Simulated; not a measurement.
# A SrO/KF heterostructure: alignment and tunnelling

Is the second crystal in SrO/KF a barrier for electrons, for holes, or both? The lead is SrO rock salt(001) and the layer set into it KF rock salt(001), on a common net of side 3.677 Å (+0.0 % and -4.1 % against typed lattice constants near PBE's). Layer spacings come from each crystal relaxed along the normal on that net, and the joins take the mean spacing. The first steps treat the bulk crystals alone. LDA has lattice constants of its own, so the true strain differs.

Program: an electronic-structure code. Level of theory: LDA DFT, plane waves, PAW files, in the first sound run; inputs show where later runs differ. Results are calculated unless marked as measured.

## 1. Set-up

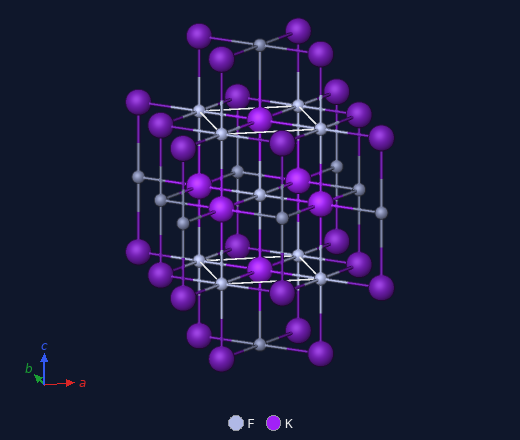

Start, viewed slightly off an axis; fluorine light blue, potassium purple. Some periodic images of atoms are drawn too.

## 2. Relaxing along the normal, strain -0.0406, crystal KF rock salt(001)

The crystal is held to the common net and relaxed along the normal.

input.yaml reads:

```yaml
crystal:
  lattice:
    - [3.677, 0.0, 0.0]
    - [0.0, 3.677, 0.0]
    - [0.0, 0.0, 5.5739557118]
  atoms:
    - { symbol: F, position: [0.0, 0.0, 0.0] }
    - { symbol: K, position: [0.5, 0.5, 0.0] }
    - { symbol: F, position: [0.5, 0.5, 0.5] }
    - { symbol: K, position: [0.0, 0.0, 0.5] }
kpoints:
  mp_grid: { grid: [6, 6, 4] }
scf:
  occupations: { method: fixed }
  max_iter: 120
hamiltonian:
  xc: lda
output: {}
relax:
  f_tol: 0.01
  max_steps: 40
  cell: { fix: [a, b, angles] }
```

Run with:

```
> dft run input.yaml --threads 4 --pin off --max-ram 10240MiB --backend cpu --events-out ev --progress --plain --runs-dir out
```

Numbers of over 12 decimals in the logs are rounded to 6 here.

The program printed:

```text
Engine: dft, x86_64-unknown-linux-gnu
Pseudopotentials: kind: paw
Pseudopotential: F, paw, valence charge 7, recommended cutoff 420 eV (normal), F.paw
Pseudopotential: K, paw, valence charge 9, recommended cutoff 420 eV (normal), K.paw
Functional definition: SPW92
  exchange = slater_x
  correlation = pw_c
Crystal: 4 atoms, lattice volume = 75.362 Å³
Basis set: ecut = 420 eV, 1475 PW (Γ)
Bands: 20, of which v1, the nominal top of the filled ones, is band 16 counted from 1 (15 counted from 0)
Symmetry: 32 space group operations
Space group: I4/mmm (ITA 139), of the structure as read, at distance tolerance 4.2e-5 Å
k-points: 30 of 144
Non-local potential: F, projectors of the file, l = 0: 2, l = 1: 2, l = 2: 1
Non-local potential: K, projectors of the file, l = 0: 3, l = 1: 2, l = 2: 2
PAW form: soft (Blöchl's): semilocal exchange-correlation on the pseudo side does not see the compensation charge
PAW frozen core: F, regenerated for the run's functional, and the local potential with it (the file was generated under x = pbe(κ = 0.804, μ = 0.219515), c = pbe(β = 0.066725))
PAW frozen core: K, regenerated for the run's functional, and the local potential with it (the file was generated under x = pbe(κ = 0.804, μ = 0.219515), c = pbe(β = 0.066725))
PAW one-centre angular grid: F, 110 points (default); XC on 64 Gauss nodes
PAW one-centre angular grid: K, 110 points (default); XC on 64 Gauss nodes
Initial density: superposition of atomic densities (neutral atoms: chi_scale 0, normalization atom), corrected by the library's trained network
Initial wavefunctions: pseudopotential atomic-orbital guess
Functional: x = slater, c = lda
SCF iter   1: F=—  HF=-4585.497790 eV  |F-HF|=—  |Δ(HF+E_count)|=         —  Δρ=1.62e-2  dr2=1.49e-1  ethr=1.77e-3  ⟨swp⟩=4.5  Hψ=2575  notcnv=0  defer=46
preconditioner: auto → none  [insulator: Δε(μ)=5.514 eV  Ē_g=15.664 eV  n_scr=16 (ndim 8)  ℏωp=22.6 eV  f_vac=0.126  ε∞_Penn≈3.1]
SCF iter   2: F=—  HF=-4585.472168 eV  |F-HF|=—  |Δ(HF+E_count)|=   2.56e-2  Δρ=1.17e-2  dr2=5.67e-2  ethr=4.66e-4  ⟨swp⟩=2.0  Hψ=1324  notcnv=0  defer=53
SCF iter   3: F=—  HF=-4585.455884 eV  |F-HF|=—  |Δ(HF+E_count)|=   1.63e-2  Δρ=2.21e-3  dr2=1.56e-3  ethr=1.77e-4  ⟨swp⟩=2.0  Hψ=1054  notcnv=0  defer=53
SCF iter   4: F=—  HF=-4585.455311 eV  |F-HF|=—  |Δ(HF+E_count)|=   5.73e-4  Δρ=3.30e-4  dr2=3.21e-5  ethr=4.87e-6  ⟨swp⟩=2.9  Hψ=1047  notcnv=0  defer=58
SCF iter   5: F=—  HF=-4585.455297 eV  |F-HF|=—  |Δ(HF+E_count)|=   1.40e-5  Δρ=1.71e-5  dr2=8.13e-8  ethr=1.00e-7  ⟨swp⟩=1.9  Hψ=1032  notcnv=0  defer=3
SCF iter   6: F=-4585.455297 eV  HF=-4585.455297 eV  |F-HF|=9.27e-9  |Δ(HF+E_count)|=   4.57e-8  Δρ=4.81e-6  dr2=1.20e-8  ethr=2.54e-10  ⟨swp⟩=2.0  Hψ=2202  notcnv=0
SCF 1 converged in 6 iterations: F = -4585.455297 eV  dr2 = 1.20e-8
  greatest PAW one-centre occupation: 0.985 electrons in one spin orbital (limit 2), on the K atom at site 3 (counted from 0), in its partial waves of l = 0
relax step   1: F+E_penalty+E_count = -4585.45529734 eV  Δ(F+E_penalty+E_count) = +0.000e0 eV  max|allowed force component| = 1.859e-29 eV/Å  Δτ_max = 0.0000 Å  P = -2.771 GPa  Ω = 75.362 Å³  fix = [a, b, alpha, beta, gamma]  reactions: a -1.865, b -1.865 GPa  (6 SCF iters, dr2 threshold 1.00e-7 eV, accepted)
Crystal: 4 atoms, lattice volume = 71.688 Å³
Basis set: ecut = 420 eV, 1409 PW (Γ)
Initial density: handed on by an earlier stage of this run
Initial wavefunctions: those handed on with the density
iter 1 solved again at ethr=6.09e-5 eV; its pass at ethr=3.10e-3 eV (dr2=1.95e-2 eV) is discarded
SCF iter   1: F=—  HF=-4585.551524 eV  |F-HF|=—  |Δ(HF+E_count)|=         —  Δρ=5.06e-3  dr2=1.98e-2  ethr=6.09e-5  ⟨swp⟩=1.6  Hψ=3054  notcnv=0  defer=23
automatic band count: iteration 1 solves 19 bands in place of 20: the levels show a gap, and the empty bands left out lie too high to hold charge; the band table lists the bands solved (type scf.n_extra_bands for more)
preconditioner: auto → none  [insulator: Δε(μ)=5.987 eV  Ē_g=18.060 eV  n_scr=16 (ndim 8)  ℏωp=24.8 eV  f_vac=0.085  ε∞_Penn≈2.9]
SCF iter   2: F=—  HF=-4585.547526 eV  |F-HF|=—  |Δ(HF+E_count)|=   4.00e-3  Δρ=4.80e-3  dr2=7.93e-3  ethr=6.09e-5  ⟨swp⟩=2.2  Hψ=1059  notcnv=0  defer=29
SCF iter   3: F=—  HF=-4585.545471 eV  |F-HF|=—  |Δ(HF+E_count)|=   2.06e-3  Δρ=1.10e-3  dr2=4.75e-4  ethr=2.48e-5  ⟨swp⟩=2.0  Hψ=1031  notcnv=0  defer=27
SCF iter   4: F=—  HF=-4585.545338 eV  |F-HF|=—  |Δ(HF+E_count)|=   1.32e-4  Δρ=1.68e-4  dr2=6.94e-6  ethr=1.48e-6  ⟨swp⟩=2.5  Hψ=1063  notcnv=0  defer=22
SCF iter   5: F=—  HF=-4585.545340 eV  |F-HF|=—  |Δ(HF+E_count)|=   2.14e-6  Δρ=3.65e-5  dr2=2.82e-7  ethr=1.25e-9  ⟨swp⟩=2.9  Hψ=2228  notcnv=0
SCF iter   6: F=-4585.545341 eV  HF=-4585.545341 eV  |F-HF|=3.37e-11  |Δ(HF+E_count)|=   1.31e-7  Δρ=1.51e-6  dr2=5.90e-10  ethr=8.82e-10  ⟨swp⟩=1.8  Hψ=1794  notcnv=0
SCF 2 converged in 6 iterations: F = -4585.545341 eV  dr2 = 5.90e-10
relax step   2: F+E_penalty+E_count = -4585.54534058 eV  Δ(F+E_penalty+E_count) = -9.004e-2 eV  max|allowed force component| = 3.944e-30 eV/Å  Δτ_max = 0.0000 Å  P = -1.406 GPa  Ω = 71.688 Å³  energy of the carried Pulay correction = +1.051e-2 eV  fix = [a, b, alpha, beta, gamma]  reactions: a -1.077, b -1.077 GPa  (6 SCF iters, dr2 threshold 4.00e-7 eV, accepted)
Crystal: 4 atoms, lattice volume = 68.678 Å³
Basis set: ecut = 420 eV, 1337 PW (Γ)
iter 1 solved again at ethr=3.29e-5 eV; its pass at ethr=3.10e-3 eV (dr2=1.05e-2 eV) is discarded
SCF iter   1: F=—  HF=-4585.563704 eV  |F-HF|=—  |Δ(HF+E_count)|=         —  Δρ=3.86e-3  dr2=1.13e-2  ethr=3.29e-5  ⟨swp⟩=2.2  Hψ=3277  notcnv=0  defer=25
automatic band count: iteration 1 solves 19 bands in place of 20: the levels show a gap, and the empty bands left out lie too high to hold charge; the band table lists the bands solved (type scf.n_extra_bands for more)
preconditioner: auto → none  [insulator: Δε(μ)=6.242 eV  Ē_g=18.202 eV  n_scr=14 (ndim 8)  ℏωp=25.3 eV  f_vac=0.076  ε∞_Penn≈2.9]
SCF iter   2: F=—  HF=-4585.561029 eV  |F-HF|=—  |Δ(HF+E_count)|=   2.67e-3  Δρ=3.57e-3  dr2=4.08e-3  ethr=3.29e-5  ⟨swp⟩=2.3  Hψ=1066  notcnv=0  defer=29
SCF iter   3: F=—  HF=-4585.559988 eV  |F-HF|=—  |Δ(HF+E_count)|=   1.04e-3  Δρ=8.64e-4  dr2=2.99e-4  ethr=1.27e-5  ⟨swp⟩=2.0  Hψ=1037  notcnv=0  defer=29
SCF iter   4: F=—  HF=-4585.559908 eV  |F-HF|=—  |Δ(HF+E_count)|=   7.94e-5  Δρ=1.85e-4  dr2=8.39e-6  ethr=9.36e-7  ⟨swp⟩=2.7  Hψ=1080  notcnv=0  defer=14
SCF iter   5: F=-4585.559909 eV  HF=-4585.559909 eV  |F-HF|=9.90e-8  |Δ(HF+E_count)|=   6.95e-7  Δρ=3.10e-5  dr2=1.86e-7  ethr=1.25e-9  ⟨swp⟩=2.9  Hψ=2446  notcnv=0
SCF 3 converged in 5 iterations: F = -4585.559909 eV  dr2 = 1.86e-7
relax step   3: F+E_penalty+E_count = -4585.55990914 eV  Δ(F+E_penalty+E_count) = -1.457e-2 eV  max|allowed force component| = 5.362e-30 eV/Å  Δτ_max = 0.0000 Å  P = +0.404 GPa  Ω = 68.678 Å³  energy of the carried Pulay correction = +1.953e-2 eV  fix = [a, b, alpha, beta, gamma]  reactions: a -0.317, b -0.317 GPa  (5 SCF iters, dr2 threshold 4.00e-7 eV, accepted)
[...]
relax step   4: F+E_penalty+E_count = -4585.56294187 eV  Δ(F+E_penalty+E_count) = -3.033e-3 eV  max|allowed force component| = 1.731e-29 eV/Å  Δτ_max = 0.0000 Å  P = -0.425 GPa  Ω = 69.889 Å³  energy of the carried Pulay correction = +1.585e-2 eV  fix = [a, b, alpha, beta, gamma]  reactions: a -0.638, b -0.638 GPa  (5 SCF iters, dr2 threshold 4.00e-7 eV, accepted)
[...]
relax step   5: F+E_penalty+E_count = -4585.55495376 eV  Δ(F+E_penalty+E_count) = +7.988e-3 eV  max|allowed force component| = 2.593e-29 eV/Å  Δτ_max = 0.0000 Å  P = -0.667 GPa  Ω = 69.889 Å³  fix = [a, b, alpha, beta, gamma]  reactions: a -0.813, b -0.813 GPa  stress off target by 3.77e-1 GPa on what of the cell is left free  SCF on the basis re-selected at this cell (its energy is not comparable with the rows above)  (6 SCF iters)
[...]
relax step   6: F+E_penalty+E_count = -4585.55604601 eV  Δ(F+E_penalty+E_count) = -1.092e-3 eV  max|allowed force component| = 6.200e-30 eV/Å  Δτ_max = 0.0000 Å  P = -0.494 GPa  Ω = 69.627 Å³  energy of the carried Pulay correction = +7.893e-4 eV  fix = [a, b, alpha, beta, gamma]  reactions: a -0.745, b -0.745 GPa  (4 SCF iters, dr2 threshold 3.55e-7 eV, accepted)
iter 1 solved again at ethr=6.32e-8 eV; its pass at ethr=3.10e-3 eV (dr2=2.02e-5 eV) is discarded
SCF iter   1: F=—  HF=-4585.555390 eV  |F-HF|=—  |Δ(HF+E_count)|=         —  Δρ=3.10e-5  dr2=1.49e-7  ethr=6.32e-8  ⟨swp⟩=3.0  Hψ=4104  notcnv=0  defer=53
preconditioner: auto → none  [insulator: Δε(μ)=6.282 eV  Ē_g=18.434 eV  n_scr=14 (ndim 8)  ℏωp=25.2 eV  f_vac=0.082  ε∞_Penn≈2.9]
SCF iter   2: F=—  HF=-4585.555391 eV  |F-HF|=—  |Δ(HF+E_count)|=   1.13e-6  Δρ=1.57e-5  dr2=5.91e-8  ethr=4.65e-10  ⟨swp⟩=2.0  Hψ=1047  notcnv=0  defer=43
SCF iter   3: F=—  HF=-4585.555391 eV  |F-HF|=—  |Δ(HF+E_count)|=   6.81e-9  Δρ=8.37e-6  dr2=1.84e-8  ethr=1.85e-10  ⟨swp⟩=2.0  Hψ=1020  notcnv=0  defer=43
SCF iter   4: F=—  HF=-4585.555391 eV  |F-HF|=—  |Δ(HF+E_count)|=   2.10e-9  Δρ=5.79e-7  dr2=6.89e-11  ethr=5.75e-11  ⟨swp⟩=2.0  Hψ=1020  notcnv=0  defer=43
SCF iter   5: F=-4585.555391 eV  HF=-4585.555391 eV  |F-HF|=3.64e-12  |Δ(HF+E_count)|=  1.36e-11  Δρ=9.56e-8  dr2=4.27e-12  ethr=1.00e-12  ⟨swp⟩=4.0  Hψ=1902  notcnv=0
SCF 7 converged in 5 iterations: F = -4585.555391 eV  dr2 = 4.27e-12
relax step   7: F+E_penalty+E_count = -4585.55539090 eV  Δ(F+E_penalty+E_count) = +6.551e-4 eV  max|allowed force component| = 2.761e-30 eV/Å  Δτ_max = 0.0000 Å  P = -0.508 GPa  Ω = 69.627 Å³  fix = [a, b, alpha, beta, gamma]  reactions: a -0.751, b -0.751 GPa  stress off target by 2.14e-2 GPa on what of the cell is left free  SCF on the basis re-selected at this cell (its energy is not comparable with the rows above)  (5 SCF iters)
basis re-selected at this cell: Δ(F+E_penalty+E_count) = +6.551e-4 eV, ΔP = -0.014 GPa vs the last step (what re-selecting the basis moved, of the pressure what is left beyond the Pulay correction that the steps carried, after the strain that the cell walked since its last selection, with what the two solves' SCF thresholds leave and, on support functions, any second-order correction that the steps lacked; it is no m [...]
SCF converged after 5 iterations
Free energy (F): -4585.555391 eV
Harris-Foulkes:  -4585.555391 eV  (|F-HF|=3.64e-12)
Internal energy: -4585.555391 eV  (E = F + TS)
E sigma→0 (E₀):  -4585.555391 eV
Fermi energy:    1.695428 eV
--- Per-component energies (eV) ---
  E_band       = -233.463055
  E_kinetic    = 921.410096
  E_local      = -2126.136637  (includes V_loc(G=0)·N_el)
  E_nonlocal   = 182.274303
  E_hartree    = 758.067981
  E_xc         = -424.490297
  E_vxc        = -532.334716  (∫ρ·V_xc dr)
  E_paw        = -1860.197455  (= ΣΔE_a)
  E_vpaw       = -194.816049  (= ΣTr[D̂ρ^β])
  E_aug_tail   = 0.004024  (compensation charges beyond the density's cutoff)
  E_ewald      = -2037.228909
  E_core_change = 0.741503  (= ΣΔE_core)
  E_smearing   = -0.000000  (= −TS)
  E_closure    = 0.000000  (closes the sum)
  Σ components = -4585.555391   (vs F -4585.555391, Δ=0.00e0)
--- Forces (eV/Å), atoms counted from 1 ---
  atom   1  F     -0.00000000    -0.00000000     0.00000000
  atom   2  K     -0.00000000     0.00000000    -0.00000000
  atom   3  F     -0.00000000     0.00000000    -0.00000000
  atom   4  K     -0.00000000    -0.00000000    -0.00000000
  max |Σ_I F_I| component: 1.12e-29 eV/Å
--- Stress (GPa, compression-positive) ---
       -0.750834       0.000000       0.000000
        0.000000      -0.750834      -0.000000
        0.000000      -0.000000      -0.021359
  P = ⅓ Tr σ = -0.5077 GPa (-5.077 kbar)
--- Relaxed structure (5 steps of the walk, 5 accepted, 2 SCFs on fresh bases) ---
  F+E_penalty+E_count = -4585.55539090 eV   max|allowed force component| = 2.761e-30 eV/Å   (the final SCF, on the basis selected at the relaxed cell)
  cell:  # Å, volume = 69.6272 Å³
    - [3.677, 0, 0]
    - [0, 3.677, 0]
    - [0, 0, 5.149812]
  atoms:
    - { symbol: F, position: [0, 0, 0] }
    - { symbol: K, position: [0.5, 0.5, 0] }
    - { symbol: F, position: [0.5, 0.5, 0.5] }
    - { symbol: K, position: [0, 0, 0.5] }
```

Elapsed: 2.4 s, on 4 threads of Intel Xeon 6975P-C (Granite Rapids), shared host; peak memory 0.41 GiB; 7.5 s of CPU time.

Step by step:

| step | energy less that of the first step (eV) | largest force component (eV/Å) | pressure (GPa) | volume (Å³) |
| --- | --- | --- | --- | --- |
| 1 | 0.0000 | 0.0000 | -2.77 | 75.36 |
| 2 | -0.0900 | 0.0000 | -1.41 | 71.69 |
| 3 | -0.1046 | 0.0000 | 0.40 | 68.68 |
| 4 | -0.1076 | 0.0000 | -0.43 | 69.89 |
| 5* | -0.0997 | 0.0000 | -0.67 | 69.89 |
| 6 | -0.1007 | 0.0000 | -0.49 | 69.63 |
| 7* | -0.1001 | 0.0000 | -0.51 | 69.63 |

Relaxation steps marked * repeat the geometry before them on a plane-wave basis chosen anew for their cell, so energy and pressure can jump there.

The run keeps the 32 symmetry operations that it works with, so distortions that break them were not tested.

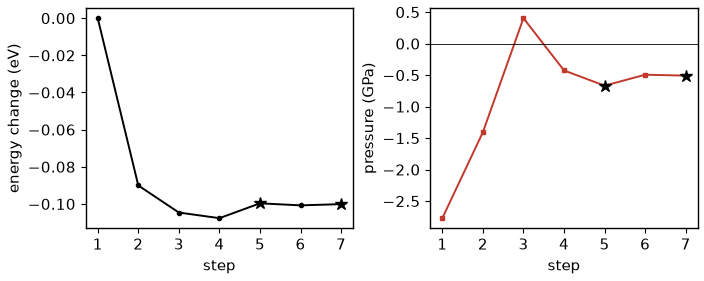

Energy and pressure along the relaxation. Stars mark steps on a basis chosen anew.

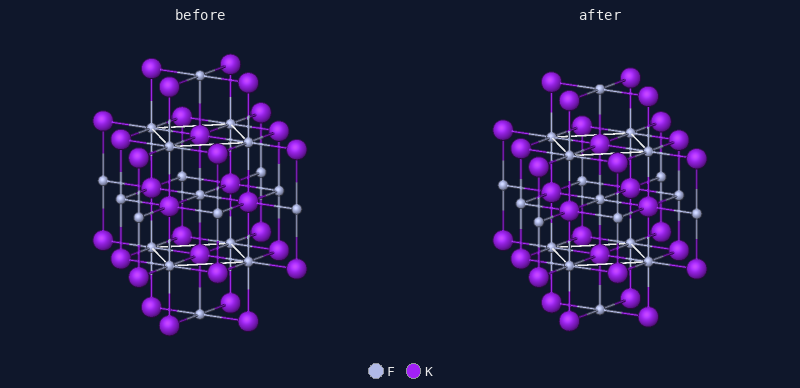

The structure before and after the relaxation, drawn at the same scale.

| conventional cell, symmetrised | before | after | change |
| --- | --- | --- | --- |
| a (Å) | 3.677 | 3.677 | +0.0 % |
| b (Å) | 3.677 | 3.677 | +0.0 % |
| c (Å) | 5.574 | 5.150 | -7.6 % |
| volume (Å³/atom) | 18.84 | 17.41 | -7.6 % |

Final coordinates:

```xyz
4
Lattice="3.6770 0.0000 0.0000 0.0000 3.6770 0.0000 0.0000 0.0000 5.1498" Properties=species:S:1:pos:R:3 pbc="T T T"
F     0.0000    0.0000    0.0000
K     1.8385    1.8385    0.0000
F     1.8385    1.8385    2.5749
K     0.0000    0.0000    2.5749
```

This step gave:

```yaml
free_energy: -4585.5554 eV
fermi_energy: 1.695 eV
pressure: -0.5077 GPa
```

The cell shrank by 7.6 % in volume.

## 3. The bulk crystal and its band edges, strain -0.0406, crystal KF rock salt(001)

The band edges of this cell are searched, off the mesh as well.

input.yaml reads:

```yaml
crystal:
  lattice:
    - [3.677, 0.0, 0.0]
    - [0.0, 3.677, 0.0]
    - [0.0, 0.0, 5.149812292]
  atoms:
    - { symbol: F, position: [0.0, 0.0, 0.0] }
    - { symbol: K, position: [0.5, 0.5, 0.0] }
    - { symbol: F, position: [0.5, 0.5, 0.5] }
    - { symbol: K, position: [0.0, 0.0, 0.5] }
kpoints:
  mp_grid: { grid: [8, 8, 6] }
  band_path: { path: [VBM, CBM], npoints: 24 }
scf:
  occupations: { method: fixed }
  max_iter: 120
hamiltonian:
  xc: lda
output:
  eigenvalues: true
checkpoint:
  write: KF.run
  compress: false
  write_wavefunctions: false
```

The program printed:

```text
[...]
Crystal: 4 atoms, lattice volume = 69.627 Å³
Basis set: ecut = 420 eV, 1377 PW (Γ)
Bands: 20, of which v1, the nominal top of the filled ones, is band 16 counted from 1 (15 counted from 0)
Symmetry: 32 space group operations
[...]
k-points: 60 of 384
[...]
SCF iter   1: F=—  HF=-4585.598853 eV  |F-HF|=—  |Δ(HF+E_count)|=         —  Δρ=1.69e-2  dr2=1.49e-1  ethr=1.77e-3  ⟨swp⟩=4.5  Hψ=5165  notcnv=0  defer=96
[...]
SCF iter   6: F=-4585.555262 eV  HF=-4585.555262 eV  |F-HF|=3.26e-10  |Δ(HF+E_count)|=   6.60e-8  Δρ=3.72e-6  dr2=2.43e-9  ethr=2.06e-10  ⟨swp⟩=3.1  Hψ=5051  notcnv=0
SCF 1 converged in 6 iterations: F = -4585.555262 eV  dr2 = 2.43e-9
[...]
NSCF: frozen V_eff on 40 k-points
[...]
SCF converged after 6 iterations
Free energy (F): -4585.555262 eV
[...]
Internal energy: -4585.555262 eV  (E = F + TS)
E sigma→0 (E₀):  -4585.555262 eV
Fermi energy:    1.695398 eV
[...]
--- Band table (eV; the first three rows and the last of 60) ---
  k-point 0: bands = [... 12 lower, 1.6458, 1.6728, 1.6728, 1.6954, 7.9777, 9.6275, 12.3435, 12.4265]
  k-point 1: bands = [... 12 lower, 1.6412, 1.6412, 1.6631, 1.6631, 8.2593, 9.7543, 11.8747, 12.1641]
  k-point 2: bands = [... 12 lower, 1.6317, 1.6317, 1.6439, 1.6439, 8.9678, 10.1269, 10.9178, 11.4541]
  k-point 59: bands = [... 12 lower, 1.5424, 1.5424, 1.5424, 1.5424, 11.4572, 11.4572, 11.4572, 11.4572]
```

Run time: 1.6 s. Hardware: 4 threads; peak memory 0.42 GiB.

This step gave:

```yaml
free_energy: -4585.5553 eV
gap_on_the_k_mesh: 6.282 eV
gap_on_path: 6.282 eV, by band count; negative where bands overlap
edge_places_on_path: 0.002622, 0.01259 1/A along the path
```

Electronic bands along the path, in eV, zero at the Fermi level (highest filled level under fixed occupations); v1 is the highest filled band, c1 the lowest empty one:

| point | v4 | v3 | v2 | v1 | c1 | c2 |
| --- | --- | --- | --- | --- | --- | --- |
| VBM | -0.05 | -0.02 | -0.02 | 0.00 | 6.28 | 7.93 |
| CBM | -0.05 | -0.02 | -0.02 | 0.00 | 6.28 | 7.93 |

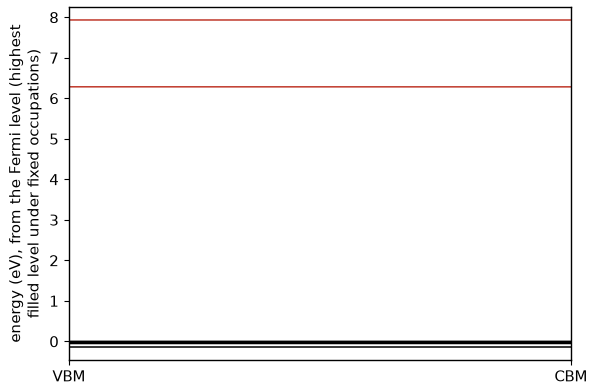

Electronic bands along the path; lines of filled and empty bands in two colours.

The searched edges give 6.28 eV, as on the mesh.

(Continued in part 2 of 5.)

[Logs are printed without paths, hosts, clocks, repeated set-up lines and the standing remarks that a program may print on its own settings, such as how far it seeks lower states.]

[Hosts, paths, dates, database ids (printed as entryN), source tags and the programs' standing remarks are cut or masked in the printed files.]
